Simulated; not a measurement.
# Y2CO2 MXene monolayer in a perpendicular field

Aim: how the Y2CO2 MXene monolayer screens a field along its normal, and what the field does to its bands. A positive field points along +c.

Program: an electronic-structure code. Level of theory: plane-wave DFT, PBE-D3(BJ), built-in PAW (set soft_1); PAW set soft_1. Results are calculated unless marked as measured.

**1. The structure**

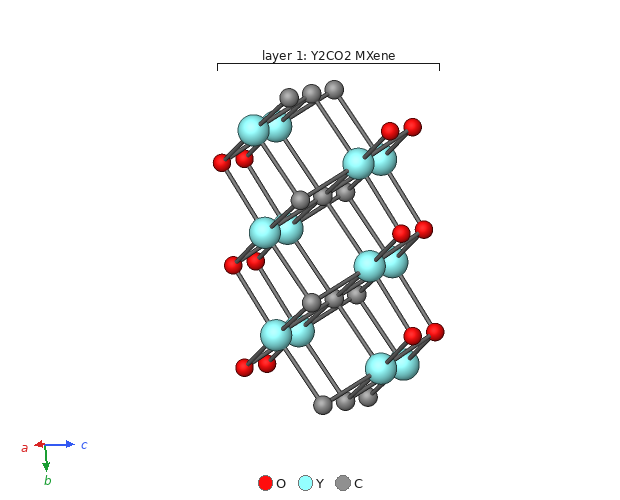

Start, viewed from the side, with the c axis across the page; oxygen red, yttrium teal, carbon grey. 2×3×1 cells are drawn. Some periodic images of atoms are drawn too.

The cell holds 5 atoms: 2 O, 2 Y and 1 C. Cell: a = 3.478 Å, b = 3.478 Å, c = 41.563 Å, α = 90.0°, β = 90.0°, γ = 120.0°. Vacuum lies along c.

**2. Relaxation**

The starting cell is a guess, so the in-plane lattice and the atoms are relaxed first, with the slab cut off from its images along the normal.

input.yaml reads:

```yaml
crystal:
  lattice:
    - [3.47776, 0.0, 0.0]
    - [-1.73888, 3.0118285083, 0.0]
    - [0.0, 0.0, 41.5626329528]
  atoms:
    - { symbol: O, position: [0.3333333333, 0.6666666667, 0.4366903324] }
    - { symbol: "Y", position: [0.6666666667, 0.3333333333, 0.4669840108] }
    - { symbol: C, position: [0.0, 0.0, 0.5] }
    - { symbol: "Y", position: [0.3333333333, 0.6666666667, 0.5330159892] }
    - { symbol: O, position: [0.6666666667, 0.3333333333, 0.5633096676] }
  periodic: [true, true, false]
kpoints:
  mp_grid: { grid: [12, 12, 1] }
hamiltonian:
  xc: pbe
  dispersion: d3bj
  pseudopotentials: { kind: paw, paw: { folder: soft_1 } }
scf:
  occupations: { method: fermi_dirac, width: 0.05 }
  convergence: { dr2_threshold: 1.0e-09 }
relax:
  f_tol: 0.004
  max_steps: 90
  cell: {}
output:
  write_potential: true
  write_density: true
  volumetric_format: npy
```

Launch:

```
$ dft run input.yaml --threads 2 --pin off --max-ram 3072MiB --backend cpu --events-out ev --progress --plain --runs-dir out
```

Numbers of over 12 decimals in the logs are rounded to 6 here.

What it wrote:

```text
Warning: relax.cell: scf.convergence.dr2_threshold = 1e-9 eV is looser than the 2.14640209755e-10 eV advised for a relaxation that steers and ends on the stress (1e-10 eV for each atom of the cell: 5, times the square of relax.cell.stress_2d_tol = 0.05 N/m over 15.3 Å (the atoms' height at the walk's start and 5 Å past either face), 3.276e-2 GPa, over a crystal's default 0.05). What an SCF threshold leaves in a stress goes as its square root, and in the free energy as the threshold itself, and one threshold admits the most on a small cell: [figures from the program's tests cut] Set scf.convergence.dr2_threshold to 2.14640209755e-10 eV or tighter. [rest of the remark cut]
Engine: dft, x86_64-unknown-linux-gnu
Pseudopotentials: kind: paw
Pseudopotential: O, paw, valence charge 6, recommended cutoff 420 eV (normal), soft_1/O.paw
Pseudopotential: Y, paw, valence charge 11, recommended cutoff 420 eV (normal), soft_1/Y.paw
Pseudopotential: C, paw, valence charge 4, recommended cutoff 420 eV (normal), soft_1/C.paw
Functional definition: PBE
  parameter kappa = 0.804
  parameter beta = 0.066725
  exchange = pbe_x(kappa = kappa, mu = beta*pi^2/3)
  correlation = pbe_c(beta = beta)
Crystal: 5 atoms, lattice volume = 435.344 Å³
Basis set: ecut = 420 eV, 8485 PW (Γ), exchange–correlation on 48×48×576 points (8 copies of the dense FFT grid, shifted against one another)
Bands: 24, of which v1, the nominal top of the filled ones, is band 19 counted from 1 (18 counted from 0)
Symmetry: 12 space group operations
Space group: P-3m1 (ITA 164), of the structure as read, at distance tolerance 7.6e-5 Å
k-points: 19 of 144
Non-local potential: O, projectors of the file, l = 0: 2, l = 1: 2, l = 2: 1
Non-local potential: Y, projectors of the file, l = 0: 3, l = 1: 2, l = 2: 2, l = 3: 1
Non-local potential: C, projectors of the file, l = 0: 2, l = 1: 2, l = 2: 1
PAW form: soft (Blöchl's): semilocal exchange-correlation on the pseudo side does not see the compensation charge
PAW one-centre angular grid: O, 110 points (default); XC on 64 Gauss nodes
PAW one-centre angular grid: Y, 590 points (default); XC on 64 Gauss nodes
PAW one-centre angular grid: C, 110 points (default); XC on 64 Gauss nodes
Initial density: superposition of atomic densities (neutral atoms: chi_scale 0, normalization atom)
Initial wavefunctions: pseudopotential atomic-orbital guess
Functional: x = pbe(κ = 0.804, μ = 0.219515), c = pbe(β = 0.066725)
SCF iter   1: F=—  HF=-9088.387409 eV  |F-HF|=—  |Δ(HF+E_count)|=         —  Δρ=4.73e-2  dr2=1.27e1  ethr=3.10e-3  ⟨swp⟩=11.0  Hψ=3361  notcnv=0
preconditioner: auto → LDOS  [metal: Δε(μ)=0.021 eV  Ē_g=14.536 eV  σ=0.050 eV  W_gap=0.10  n_scr=24 (ndim 8)  ℏωp=10.4 eV  f_vac=0.786  D(μ)=9.85/eV (n_scr^D=26)  β→1.0]
SCF iter   2: F=—  HF=-9085.464151 eV  |F-HF|=—  |Δ(HF+E_count)|=    2.92e0  Δρ=2.34e-2  dr2=2.85e0  ethr=3.10e-3  ⟨swp⟩=5.0  Hψ=1394  notcnv=0
SCF iter   3: F=—  HF=-9085.386180 eV  |F-HF|=—  |Δ(HF+E_count)|=   7.80e-2  Δρ=1.33e-2  dr2=9.73e-1  ethr=3.10e-3  ⟨swp⟩=3.9  Hψ=1024  notcnv=0
SCF iter   4: F=—  HF=-9085.244801 eV  |F-HF|=—  |Δ(HF+E_count)|=   1.41e-1  Δρ=6.56e-3  dr2=2.29e-1  ethr=2.56e-3  ⟨swp⟩=4.0  Hψ=1166  notcnv=0
SCF iter   5: F=—  HF=-9085.256414 eV  |F-HF|=—  |Δ(HF+E_count)|=   1.16e-2  Δρ=3.60e-3  dr2=1.46e-1  ethr=6.02e-4  ⟨swp⟩=4.3  Hψ=1237  notcnv=0
SCF iter   6: F=—  HF=-9085.249080 eV  |F-HF|=—  |Δ(HF+E_count)|=   7.33e-3  Δρ=2.10e-3  dr2=5.84e-2  ethr=3.86e-4  ⟨swp⟩=2.2  Hψ=517  notcnv=0
SCF iter   7: F=—  HF=-9085.246396 eV  |F-HF|=—  |Δ(HF+E_count)|=   2.68e-3  Δρ=3.18e-4  dr2=1.88e-3  ethr=1.54e-4  ⟨swp⟩=2.6  Hψ=766  notcnv=0
SCF iter   8: F=—  HF=-9085.246457 eV  |F-HF|=—  |Δ(HF+E_count)|=   6.05e-5  Δρ=2.00e-4  dr2=2.95e-4  ethr=4.95e-6  ⟨swp⟩=3.4  Hψ=1051  notcnv=0
SCF iter   9: F=—  HF=-9085.246447 eV  |F-HF|=—  |Δ(HF+E_count)|=   9.58e-6  Δρ=4.39e-5  dr2=1.00e-5  ethr=7.77e-7  ⟨swp⟩=3.1  Hψ=965  notcnv=0
SCF iter  10: F=—  HF=-9085.246472 eV  |F-HF|=—  |Δ(HF+E_count)|=   2.46e-5  Δρ=7.09e-6  dr2=1.88e-7  ethr=2.63e-8  ⟨swp⟩=3.7  Hψ=1180  notcnv=0
SCF iter  11: F=—  HF=-9085.246629 eV  |F-HF|=—  |Δ(HF+E_count)|=   1.58e-4  Δρ=1.58e-6  dr2=1.34e-8  ethr=4.96e-10  ⟨swp⟩=3.8  Hψ=1068  notcnv=0
SCF iter  12: F=—  HF=-9085.246629 eV  |F-HF|=—  |Δ(HF+E_count)|=   4.12e-8  Δρ=7.07e-7  dr2=2.27e-9  ethr=3.53e-11  ⟨swp⟩=3.2  Hψ=1065  notcnv=0
SCF iter  13: F=-9085.246629 eV  HF=-9085.246629 eV  |F-HF|=3.73e-9  |Δ(HF+E_count)|=   2.23e-8  Δρ=1.92e-7  dr2=2.37e-10  ethr=2.63e-12  ⟨swp⟩=11.5  Hψ=3735  notcnv=0
SCF 1 converged in 13 iterations: F = -9085.246629 eV  dr2 = 2.37e-10
  greatest PAW one-centre occupation: 0.993 electrons in one spin orbital (limit 2), on the Y atom at site 3 (counted from 0), in its partial waves of l = 0
relax step   1: F+E_penalty+E_count = -9085.24662929 eV  Δ(F+E_penalty+E_count) = +0.000e0 eV  max|allowed force component| = 5.217e0 eV/Å  Δτ_max = 0.0000 Å  P = +2.026 N/m  Ω = 435.344 Å³  fix = [c, alpha, beta]  reactions: c +0.000 N/m  (13 SCF iters, accepted)
Crystal: 5 atoms, lattice volume = 437.594 Å³
Basis set: ecut = 420 eV, 8533 PW (Γ), exchange–correlation on 48×48×576 points (8 copies of the dense FFT grid, shifted against one another)
Initial density: handed on by an earlier stage of this run
Initial wavefunctions: those handed on with the density
SCF iter   1: F=—  HF=-9087.833815 eV  |F-HF|=—  |Δ(HF+E_count)|=         —  Δρ=2.51e-2  dr2=4.39e0  ethr=3.10e-3  ⟨swp⟩=19.3  Hψ=3733  notcnv=0
preconditioner: auto → LDOS  [metal: Δε(μ)=0.025 eV  Ē_g=14.957 eV  σ=0.050 eV  W_gap=0.12  n_scr=24 (ndim 8)  ℏωp=10.4 eV  f_vac=0.794  D(μ)=4.79/eV (n_scr^D=18)  β→1.0]
SCF iter   2: F=—  HF=-9087.273892 eV  |F-HF|=—  |Δ(HF+E_count)|=   5.60e-1  Δρ=1.44e-2  dr2=7.53e-1  ethr=3.10e-3  ⟨swp⟩=3.6  Hψ=1063  notcnv=0
SCF iter   3: F=—  HF=-9087.211171 eV  |F-HF|=—  |Δ(HF+E_count)|=   6.27e-2  Δρ=7.58e-3  dr2=6.30e-1  ethr=1.98e-3  ⟨swp⟩=2.8  Hψ=937  notcnv=0
SCF iter   4: F=—  HF=-9087.132919 eV  |F-HF|=—  |Δ(HF+E_count)|=   7.83e-2  Δρ=2.63e-3  dr2=2.90e-2  ethr=1.66e-3  ⟨swp⟩=2.6  Hψ=638  notcnv=0
SCF iter   5: F=—  HF=-9087.137900 eV  |F-HF|=—  |Δ(HF+E_count)|=   4.98e-3  Δρ=9.73e-4  dr2=4.41e-3  ethr=7.62e-5  ⟨swp⟩=3.2  Hψ=1077  notcnv=0
SCF iter   6: F=—  HF=-9087.138519 eV  |F-HF|=—  |Δ(HF+E_count)|=   6.19e-4  Δρ=4.26e-4  dr2=1.05e-3  ethr=1.16e-5  ⟨swp⟩=3.1  Hψ=871  notcnv=0
SCF iter   7: F=—  HF=-9087.138868 eV  |F-HF|=—  |Δ(HF+E_count)|=   3.49e-4  Δρ=1.08e-4  dr2=4.96e-5  ethr=2.77e-6  ⟨swp⟩=2.9  Hψ=765  notcnv=0
[...]
SCF iter   9: F=—  HF=-9087.501896 eV  |F-HF|=—  |Δ(HF+E_count)|=   1.56e-4  Δρ=5.46e-6  dr2=9.71e-8  ethr=3.24e-9  ⟨swp⟩=2.8  Hψ=900  notcnv=0
SCF iter  10: F=—  HF=-9087.501898 eV  |F-HF|=—  |Δ(HF+E_count)|=   1.10e-6  Δρ=1.52e-6  dr2=4.73e-9  ethr=2.55e-10  ⟨swp⟩=2.9  Hψ=958  notcnv=0
SCF iter  11: F=-9087.501898 eV  HF=-9087.501898 eV  |F-HF|=4.02e-8  |Δ(HF+E_count)|=   1.78e-7  Δρ=4.47e-7  dr2=6.15e-10  ethr=2.63e-12  ⟨swp⟩=11.9  Hψ=3836  notcnv=0
SCF 3 converged in 11 iterations: F = -9087.501898 eV  dr2 = 6.15e-10
relax step   3: F+E_penalty+E_count = -9087.50189776 eV  Δ(F+E_penalty+E_count) = -3.628e-1 eV  max|allowed force component| = 6.460e-1 eV/Å  Δτ_max = 0.1429 Å  P = +4.302 N/m  Ω = 439.740 Å³  energy of the carried Pulay correction = -1.033e-3 eV  fix = [c, alpha, beta]  reactions: c +0.000 N/m  (11 SCF iters, accepted)
[...]
relax step   4: F+E_penalty+E_count = -9087.58379924 eV  Δ(F+E_penalty+E_count) = -8.190e-2 eV  max|allowed force component| = 9.529e-2 eV/Å  Δτ_max = 0.1274 Å  P = -0.031 N/m  Ω = 443.791 Å³  energy of the carried Pulay correction = -1.977e-3 eV  fix = [c, alpha, beta]  reactions: c -0.000 N/m  (11 SCF iters, accepted)
[...]
relax step   5: F+E_penalty+E_count = -9087.58475290 eV  Δ(F+E_penalty+E_count) = -9.537e-4 eV  max|allowed force component| = 1.413e-2 eV/Å  Δτ_max = 0.0109 Å  P = +0.032 N/m  Ω = 443.699 Å³  energy of the carried Pulay correction = -1.956e-3 eV  fix = [c, alpha, beta]  reactions: c +0.000 N/m  (9 SCF iters, accepted)
[...]
relax step   6: F+E_penalty+E_count = -9087.58475169 eV  Δ(F+E_penalty+E_count) = +1.207e-6 eV  max|allowed force component| = 2.860e-4 eV/Å  Δτ_max = 0.0020 Å  P = +0.003 N/m  Ω = 443.821 Å³  energy of the carried Pulay correction = -1.984e-3 eV  fix = [c, alpha, beta]  reactions: c +0.000 N/m  (7 SCF iters, accepted)
[...]
relax step   7: F+E_penalty+E_count = -9087.58700229 eV  Δ(F+E_penalty+E_count) = -2.251e-3 eV  max|allowed force component| = 3.211e-4 eV/Å  Δτ_max = 0.0000 Å  P = +0.051 N/m  Ω = 443.821 Å³  fix = [c, alpha, beta]  reactions: c +0.000 N/m  stress off target by 5.09e-2 N/m on what of the cell is left free  SCF on the basis re-selected at this cell (its energy is not comparable with the rows above)  (6 SCF iters)
[...]
relax step   8: F+E_penalty+E_count = -9087.58696222 eV  Δ(F+E_penalty+E_count) = +4.007e-5 eV  max|allowed force component| = 3.394e-4 eV/Å  Δτ_max = 0.0008 Å  P = +0.002 N/m  Ω = 444.026 Å³  energy of the carried Pulay correction = -4.780e-5 eV  fix = [c, alpha, beta]  reactions: c +0.000 N/m  (7 SCF iters, accepted)
iter 1 solved again at ethr=2.64e-7 eV; its pass at ethr=3.10e-3 eV (dr2=1.00e-4 eV) is discarded
SCF iter   1: F=—  HF=-9087.586793 eV  |F-HF|=—  |Δ(HF+E_count)|=         —  Δρ=2.30e-6  dr2=1.14e-8  ethr=2.64e-7  ⟨swp⟩=5.1  Hψ=5084  notcnv=0
eigensolver tolerance schedule: the retry pair's looser diagonalisation over-reported the residual by 8795.24 of it (diagonalisation noise at 3.00 of the residual, at the tolerance the schedule requests for it); recorded, not acted on — ethr = c·dr2/N_el stays at c = 1.0e-1
preconditioner: auto → LDOS  [metal: Δε(μ)=0.007 eV  Ē_g=14.757 eV  σ=0.050 eV  W_gap=0.04  n_scr=22 (ndim 8)  ℏωp=10.3 eV  f_vac=0.798  D(μ)=4.51/eV (n_scr^D=16)  β→1.0]
SCF iter   2: F=—  HF=-9087.587007 eV  |F-HF|=—  |Δ(HF+E_count)|=   2.13e-4  Δρ=2.40e-6  dr2=1.54e-8  ethr=3.00e-11  ⟨swp⟩=5.8  Hψ=1821  notcnv=0
SCF iter   3: F=—  HF=-9087.587007 eV  |F-HF|=—  |Δ(HF+E_count)|=   1.64e-8  Δρ=7.60e-7  dr2=1.80e-9  ethr=3.00e-11  ⟨swp⟩=2.5  Hψ=733  notcnv=0
SCF iter   4: F=-9087.587007 eV  HF=-9087.587007 eV  |F-HF|=9.79e-10  |Δ(HF+E_count)|=   7.68e-9  Δρ=2.43e-7  dr2=2.40e-10  ethr=2.63e-12  ⟨swp⟩=18.1  Hψ=4129  notcnv=0
SCF 9 converged in 4 iterations: F = -9087.587007 eV  dr2 = 2.40e-10
relax step   9: F+E_penalty+E_count = -9087.58700688 eV  Δ(F+E_penalty+E_count) = -4.465e-5 eV  max|allowed force component| = 3.472e-4 eV/Å  Δτ_max = 0.0000 Å  P = +0.003 N/m  Ω = 444.026 Å³  fix = [c, alpha, beta]  reactions: c +0.000 N/m  stress off target by 2.66e-3 N/m on what of the cell is left free  SCF on the basis re-selected at this cell (its energy is not comparable with the rows above)  (4 SCF iters)
basis re-selected at this cell: Δ(F+E_penalty+E_count) = -4.465e-5 eV, ΔP = +0.000 N/m vs the last step (what re-selecting the basis moved, of the pressure what is left beyond the Pulay correction that the steps carried, after the strain that the cell walked since its last selection, with what the two solves' SCF thresholds leave and, on support functions, any second-order correction that the steps lacked; it is no m [...]
WARN: The input density's exchange-correlation potential varies sharply where the density is thin. Do not read a vacuum level from v_tot or v_xc, or from such a field of the output density. On a cell that repeats whose density bears no net charge and no dipole along the vacuum's axis use v_es (v_loc + v_h of the components); under efield.dipole_correction with no amplitude use v_es + v_field, which holds any external [...]
SCF converged after 4 iterations
Free energy (F): -9087.587007 eV
Harris-Foulkes:  -9087.587007 eV  (|F-HF|=9.79e-10)
Internal energy: -9087.551700 eV  (E = F + TS)
E sigma→0 (E₀):  -9087.569353 eV
Entropy (-TS):   -0.035307 eV (-7.061 meV/atom)
Fermi energy:    -5.766636 eV
--- Per-component energies (eV) ---
  E_band       = -743.814759
  E_kinetic    = 1052.788913
  E_local      = -100814.988028  (includes V_loc(G=0)·N_el)
  E_nonlocal   = 181.008713
  E_hartree    = 49829.426235
  E_xc         = -549.140333
  E_vxc        = -653.608991  (∫ρ·V_xc dr)
  E_paw        = -6054.762730  (= ΣΔE_a)
  E_vpaw       = -167.868936  (= ΣTr[D̂ρ^β])
  E_aug_tail   = 0.001588  (compensation charges beyond the density's cutoff)
  E_ewald      = 47268.894090
  E_disp       = -0.780147  (pairwise vdW)
  E_smearing   = -0.035307  (= −TS)
  E_closure    = -0.000000  (closes the sum)
  Σ components = -9087.587007   (vs F -9087.587007, Δ=0.00e0)
--- Forces (eV/Å), atoms counted from 1 ---
  atom   1  O      0.00000000    -0.00000000    -0.00034718
  atom   2  Y      0.00000000     0.00000000     0.00018366
  atom   3  C      0.00000000     0.00000000     0.00000000
  atom   4  Y      0.00000000    -0.00000000    -0.00018366
  atom   5  O      0.00000000     0.00000000     0.00034718
  max |Σ_I F_I| component: 5.42e-20 eV/Å
--- 2D stress c σ (N/m, compression-positive) ---
        0.002655       0.000000      -0.000000
        0.000000       0.002655      -0.000000
       -0.000000      -0.000000       0.000000
  P = ½ c Tr σ = 0.0027 N/m
--- Band table (eV; the first three rows and the last of 19) ---
  k-point 0: bands = [... 15 lower, -8.7167, -8.2314, -6.0721, -4.5885, -4.5885, -1.3987, -1.1480, -0.8864, ... 1 higher]
  k-point 1: bands = [... 15 lower, -8.5299, -8.1942, -5.9610, -4.9314, -4.6922, -1.3659, -1.0654, -0.8525, ... 1 higher]
  k-point 2: bands = [... 15 lower, -8.3471, -8.0865, -5.7706, -5.6716, -4.9317, -1.4895, -0.8409, -0.7073, ... 1 higher]
  k-point 18: bands = [... 15 lower, -7.8961, -7.8961, -6.5150, -6.5150, -6.5120, -1.6910, -0.8135, -0.3028, ... 1 higher]
  the weakly bound empty levels are not read free of the cell's end (no_gap_told)
--- Relaxed structure (7 steps of the walk, 7 accepted, 2 SCFs on fresh bases) ---
  F+E_penalty+E_count = -9087.58700688 eV   max|allowed force component| = 3.472e-4 eV/Å   (the final SCF, on the basis selected at the relaxed cell)
  cell:  # Å, volume = 444.0263 Å³
    - [3.512267, 0, 0]
    - [-1.756133, 3.041712, 0]
    - [0, 0, 41.5626329528]
  atoms:
    - { symbol: O, position: [0.333333, 0.666667, 0.439405] }
    - { symbol: Y, position: [0.666667, 0.333333, 0.457532] }
    - { symbol: C, position: [0, 0, 0.5] }
    - { symbol: Y, position: [0.333333, 0.666667, 0.542468] }
    - { symbol: O, position: [0.666667, 0.333333, 0.560595] }
```

The job ended after 43 s (2 threads of Intel Xeon Platinum 8559C (Emerald Rapids), shared host; peak memory 0.91 GiB; 84 s of CPU time).

The steps of the relaxation:

| step | energy less that of the first step (eV) | largest force component (eV/Å) | volume (Å³) |
| --- | --- | --- | --- |
| 1 | 0.0000 | 5.2167 | 435.34 |
| 2 | -1.8925 | 2.2366 | 437.59 |
| 3 | -2.2553 | 0.6460 | 439.74 |
| 4 | -2.3372 | 0.0953 | 443.79 |
| 5 | -2.3381 | 0.0141 | 443.70 |
| 6 | -2.3381 | 0.0003 | 443.82 |
| 7* | -2.3404 | 0.0003 | 443.82 |
| 8 | -2.3403 | 0.0003 | 444.03 |
| 9* | -2.3404 | 0.0003 | 444.03 |

Relaxation steps marked * repeat the geometry before them on a plane-wave basis chosen anew for their cell, so energy and pressure can jump there.

The run keeps the 12 symmetry operations that it works with, so distortions that break them were not tested.

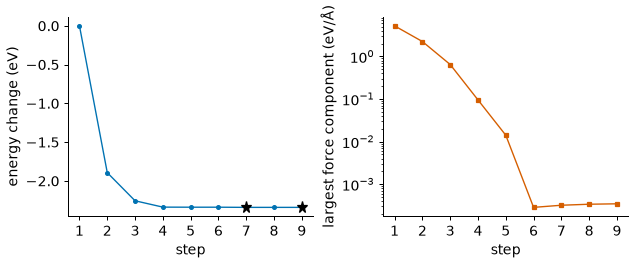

Energy and largest force along the relaxation. Stars mark steps on a basis chosen anew.

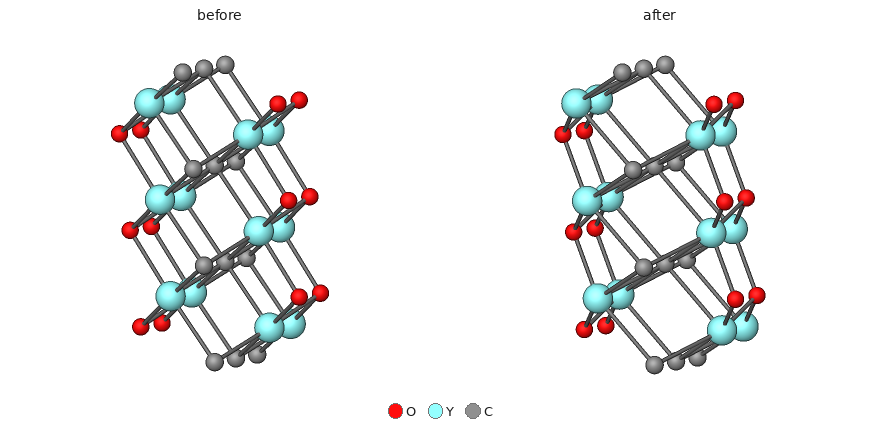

Before and after, at one scale.

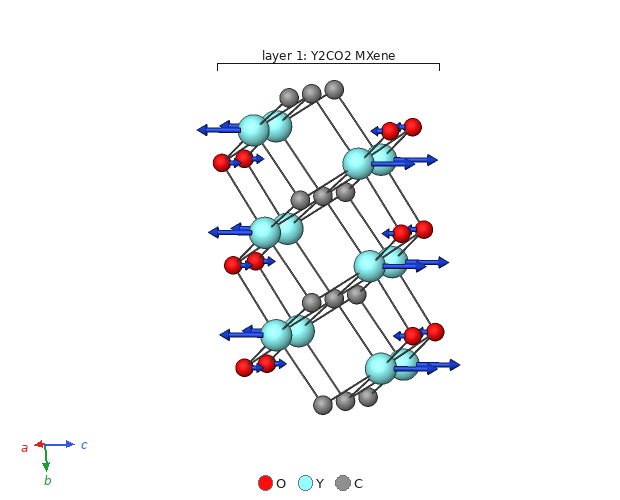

Displacements in the relaxation, exaggerated, measured against the changing cell; the longest in the cell stands for 0.39 Å. 2×3×1 cells are drawn. Some periodic images of atoms are drawn too.

| cell as run | before | after | change |
| --- | --- | --- | --- |
| a (Å) | 3.478 | 3.512 | +1.0 % |
| b (Å) | 3.478 | 3.512 | +1.0 % |

The atoms that moved most (Å, along periodic axes as changes of fractional coordinates times the final cell, across vacuum about the mean position):

| atom | dx | dy | dz | length |
| --- | --- | --- | --- | --- |
| Y2 | 0.000 | 0.000 | -0.393 | 0.393 |
| Y4 | 0.000 | 0.000 | 0.393 | 0.393 |
| O5 | 0.000 | 0.000 | -0.113 | 0.113 |
| O1 | 0.000 | 0.000 | 0.113 | 0.113 |

Final coordinates:

```cif
data_structure
_symmetry_space_group_name_H-M 'P 1'
_symmetry_Int_Tables_number 1
_cell_length_a 3.5123
_cell_length_b 3.5123
_cell_length_c 41.5626
_cell_angle_alpha 90.000
_cell_angle_beta 90.000
_cell_angle_gamma 120.000
_cell_volume 444.03
loop_
_atom_site_label
_atom_site_type_symbol
_atom_site_fract_x
_atom_site_fract_y
_atom_site_fract_z
_atom_site_occupancy
O1 O 0.33333 0.66667 0.43940 1
Y2 Y 0.66667 0.33333 0.45753 1
C3 C 0.00000 0.00000 0.50000 1
Y4 Y 0.33333 0.66667 0.54247 1
O5 O 0.66667 0.33333 0.56060 1
```

Numbers from this step:

```
energy at zero smearing : -9087.5694 eV
```

The lattice constant a goes from 3.478 to 3.512 Å.

[end of part 1 of 2]

[Logs are printed without paths, hosts, clocks, repeated set-up lines and the standing remarks that a program may print on its own settings, such as how far it seeks lower states.]

[Hosts, paths, dates, database ids (printed as entryN), source tags and the programs' standing remarks are cut or masked in the printed files.]

[Maps of the electrostatic potential energy from the program leave out the sawtooth potential of an applied field or a dipole correction, so their vacuum need not be flat; planar profiles and work functions include it.]
